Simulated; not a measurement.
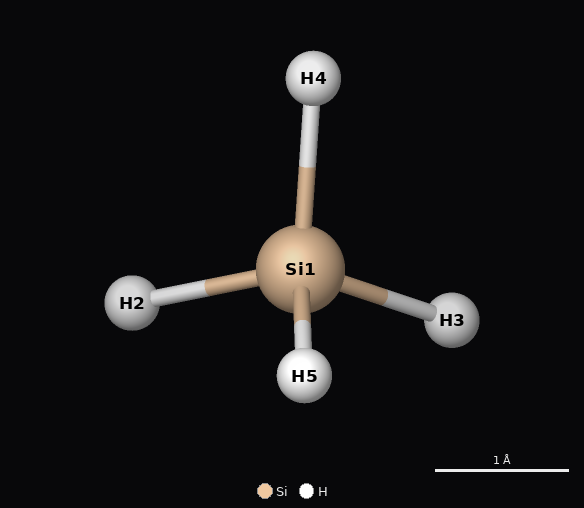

Atoms carry their numbers in the input. Computed geometry: PBE0-D4/def2-TZVP optimisation.

What are the angles H2–Si1–H3?

| angle | degrees |
| --- | --- |
| H2–Si1–H3 | 109.5 |

The PBE0-D4/def2-TZVP relaxation behind this (5 atoms in its input) took 2.2 s of wall time on 4 threads of AMD EPYC. The host was shared with other jobs. The program was a development build.
